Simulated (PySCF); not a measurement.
**[PO2]+ (SMILES O=[P+]=O) at MP2/STO-6G**

Aim: the vertical ionisation energy of [PO2]+ at MP2/STO-6G, from 2 runs. 

The results are computed with PySCF 2.14.0.

**1. Starting point**

[PO2]+ has 3 atoms, charge +1, and is taken as a singlet. As SMILES, `O=[P+]=O`. The coordinates come from a GFN2-xTB relaxation.

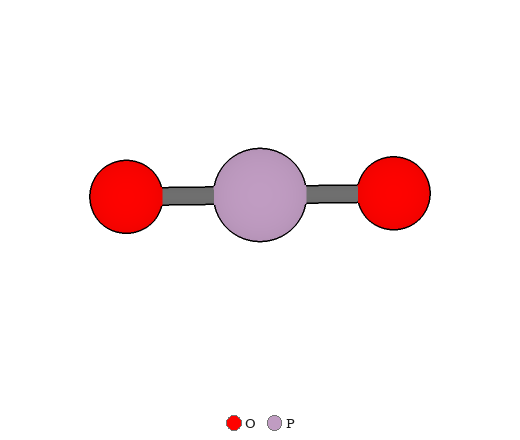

The structure, seen from a chosen angle (oxygen red, phosphorus pink).

**2. A single-point energy at MP2/STO-6G**

File job.py:

```python
from pyscf import gto, scf, mp

mol = gto.M(
    atom='''
O      0.792290     1.025900     0.548180
P      0.000230    -0.000210     0.000340
O     -0.792520    -1.025690    -0.548520
''',
    verbose=4,
    charge=1,
    basis='sto-6g',
    max_memory=1860,
)

mf = scf.RHF(mol)
mf.conv_tol = 1e-10
mf.kernel()
if not mf.converged:
    mf = mf.newton().run(mf.mo_coeff, mf.mo_occ)

pt = mp.MP2(mf, frozen=7).run()
energy = pt.e_tot
print('Final energy', energy)
```

The run is started by

```console
$ OMP_NUM_THREADS=1 python job.py
```

What it wrote:

```text
PySCF version 2.14.0

[INPUT] num. atoms = 3
[INPUT] num. electrons = 30
[INPUT] charge = 1
[INPUT] spin (= nelec alpha-beta = 2S) = 0
[INPUT] symmetry False subgroup None
[INPUT] Mole.unit = angstrom
[INPUT] Symbol           X                Y                Z      unit          X                Y                Z       unit  Magmom
[INPUT]  1 O      0.792290000000   1.025900000000   0.548180000000 AA    1.497211111232   1.938670031191   1.035910066964 Bohr   0.0
[INPUT]  2 P      0.000230000000  -0.000210000000   0.000340000000 AA    0.000434637009  -0.000396842486   0.000642506882 Bohr   0.0
[INPUT]  3 O     -0.792520000000  -1.025690000000  -0.548520000000 AA   -1.497645748240  -1.938273188705  -1.036552573846 Bohr   0.0

nuclear repulsion = 102.269077003964
number of shells = 11
number of NR pGTOs = 114
number of NR cGTOs = 19
basis = sto-6g
ecp = {}

******** <class 'pyscf.scf.hf.RHF'> ********
method = RHF
initial guess = minao
damping factor = 0
level_shift factor = 0
DIIS = <class 'pyscf.scf.diis.CDIIS'>
diis_start_cycle = 1
diis_space = 8
diis_damp = 0
SCF conv_tol = 1e-10
SCF conv_tol_grad = None
SCF max_cycles = 50
direct_scf = True
direct_scf_tol = 1e-13
Set gradient conv threshold to 1e-05
Initial guess from minao.
init E= -489.19462750795
  HOMO = -0.46718224852668  LUMO = -0.0212966457494168  gap/eV = 12.13317
cycle= 1 E= -487.97172736173  delta_E= 1.22  |g|= 0.748  |ddm|= 2.95
  HOMO = -0.610151425128809  LUMO = -0.151487440558763  gap/eV = 12.48088
cycle= 2 E= -488.106272566113  delta_E= -0.135  |g|= 0.475  |ddm|= 1.77
  HOMO = -0.717395037500111  LUMO = -0.145272778906519  gap/eV = 15.56824
cycle= 3 E= -488.179379271135  delta_E= -0.0731  |g|= 0.0234  |ddm|= 0.608
  HOMO = -0.717690972492711  LUMO = -0.136024101339511  gap/eV = 15.82796
cycle= 4 E= -488.17972886648  delta_E= -0.00035  |g|= 0.0058  |ddm|= 0.0758
  HOMO = -0.717313955710885  LUMO = -0.137795414556565  gap/eV = 15.76950
cycle= 5 E= -488.179757390397  delta_E= -2.85e-05  |g|= 0.0026  |ddm|= 0.0185
  HOMO = -0.717589478247764  LUMO = -0.137695614029623  gap/eV = 15.77972
cycle= 6 E= -488.179760345811  delta_E= -2.96e-06  |g|= 0.00241  |ddm|= 0.0088
  HOMO = -0.71771884334817  LUMO = -0.137604773889182  gap/eV = 15.78571
cycle= 7 E= -488.179762363296  delta_E= -2.02e-06  |g|= 2.39e-05  |ddm|= 0.00383
  HOMO = -0.717716556727174  LUMO = -0.137620858153093  gap/eV = 15.78521
cycle= 8 E= -488.179762363614  delta_E= -3.18e-10  |g|= 8.33e-06  |ddm|= 4.89e-05
  HOMO = -0.717716867893625  LUMO = -0.137620171419023  gap/eV = 15.78524
cycle= 9 E= -488.179762363726  delta_E= -1.13e-10  |g|= 4.26e-06  |ddm|= 4.12e-05
  HOMO = -0.717716650912119  LUMO = -0.137620401139483  gap/eV = 15.78522
cycle= 10 E= -488.179762363767  delta_E= -4.1e-11  |g|= 7.08e-07  |ddm|= 3.89e-05
  HOMO = -0.71771674354802  LUMO = -0.137620413331031  gap/eV = 15.78523
Extra cycle  E= -488.179762363767  delta_E= 2.27e-13  |g|= 3.87e-07  |ddm|= 1.73e-06
converged SCF energy = -488.179762363767

******** <class 'pyscf.mp.mp2.RMP2'> ********
nocc = 8, nmo = 12
frozen orbitals 7
E(RMP2) = -488.436212662808  E_corr = -0.256450299040731
E(SCS-RMP2) = -488.4225935796  E_corr = -0.24283121583232
E_corr(same-spin) = -0.0748951650191039
E_corr(oppo-spin) = -0.181555134021627
Final energy -488.436212662808
```

It took 0.8 s on 1 thread of Arm Neoverse V2, shared host; peak memory 0.11 GiB.

**3. Doublet [PO2]2+ at the same level**

File mol.xyz:

```xyz
3
O2P
O      0.792290     1.025900     0.548180
P      0.000230    -0.000210     0.000340
O     -0.792520    -1.025690    -0.548520
```

File run.py:

```python
from pyscf import gto, scf, mp

molecule = gto.M(
    atom='mol.xyz',
    verbose=3,
    charge=2,
    spin=1,
    max_memory=1860,
    basis='sto-6g',
)

mf = scf.UHF(molecule)
mf.conv_tol = 1e-10
mf.kernel()
if not mf.converged:
    mf = mf.newton().run(mf.mo_coeff, mf.mo_occ)

pt = mp.MP2(mf, frozen=7).run()
e_final = pt.e_tot
print(f'total energy: {e_final:.8f} hartree')
```

The run is started by

```console
$ OMP_NUM_THREADS=1 python run.py
```

What it wrote:

```text
converged SCF energy = -487.55960357746  <S^2> = 1.1861336  2S+1 = 2.3967758
E(UMP2) = -487.699191372719  E_corr = -0.139587795258892
E(SCS-UMP2) = -487.692633733253  E_corr = -0.133030155793156
total energy: -487.69919137 hartree
```

It took 0.82 s on 1 thread of Arm Neoverse V2, shared host; peak memory 0.11 GiB.

**4. Results**

Level: MP2/STO-6G, 7 core orbitals frozen.

| quantity | value |
| --- | --- |
| singlet [PO2]+: total energy | -488.43621 Eh |
| singlet [PO2]+: HOMO energy (Hartree–Fock orbitals) | -19.53 eV |
| singlet [PO2]+: LUMO energy (Hartree–Fock orbitals) | -3.74 eV |
| singlet [PO2]+: HOMO–LUMO gap (Hartree–Fock orbitals) | 15.79 eV |
| singlet [PO2]+: correlation energy (7 core orbitals frozen) | -256.5 mEh |
| doublet [PO2]2+: total energy | -487.69919 Eh |
| doublet [PO2]2+: HOMO energy (Hartree–Fock orbitals) (highest over α and β) | -30.71 eV |
| doublet [PO2]2+: LUMO energy (Hartree–Fock orbitals) (lowest over α and β) | -14.76 eV |
| doublet [PO2]2+: correlation energy (7 core orbitals frozen) | -139.6 mEh |
| doublet [PO2]2+: ⟨S²⟩ of the reference determinant | 1.186 |
| vertical ionisation energy (to the doublet dication) | 20.055 eV |

**Reading.** The vertical ionisation energy comes to 20.06 eV (462 kcal/mol). In a minimal basis such a difference can be off by several eV, whatever the method. Mulliken charges (singlet [PO2]+) of the mean-field density run from -0.27 on O1 to +1.53 on P2. ⟨S²⟩ (doublet [PO2]2+) is 1.19 where a pure doublet has 0.75: the reference is spin-contaminated. Mulliken charges (doublet [PO2]2+) of the mean-field density run from +0.07 on O1 to +1.86 on P2; they depend strongly on the basis.
